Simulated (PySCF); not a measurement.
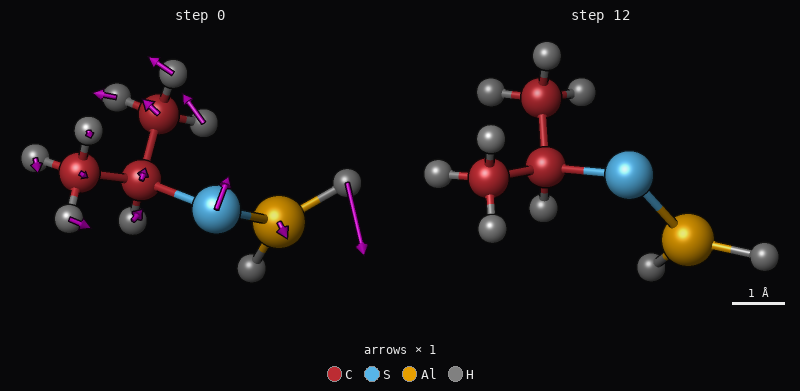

The structure of C3H9AlS before (left) and after (right) a relaxation, at one scale. The purple arrows give the displacements, at their true length.

A ball-and-stick model, seen at a tilt.

The start comes from GFN2-xTB. Its atoms were then displaced at random by about 0.01 Å.

All numbers below come from PBE0-D3(BJ)/def2-SVP geometry optimisation, gas phase in PySCF 2.14.0, density-fitted response routines. 

What changed between the two?

After 12 geometry steps the energy has fallen by 9.20 kcal/mol. The atom that moves furthest after the best rigid fit is an H atom (1.65 Å). Largest moves by element: H 1.65 Å, S 0.78 Å, C 0.47 Å, Al 0.41 Å. Some distances before and after: Al–H 1.538 → 1.589 Å, C–S 1.901 → 1.856 Å, C–H 1.061 → 1.099 Å, Al–S 2.163 → 2.173 Å. Among the angles between lasting bonds that change: C–S–Al 90.4° → 102.6°, S–Al–H 122.7° → 117.1°, H–Al–H 119.2° → 124.9°. Among other motions, groups turn about Al–S by about 55°, C–S by about 40°.

The PBE0-D3(BJ)/def2-SVP geometry optimisation behind this (14 atoms in its input) needed 82 s of wall time on one thread of Arm Neoverse V1, with a peak memory of 0.52 GiB. The host was shared, so the time is rough.
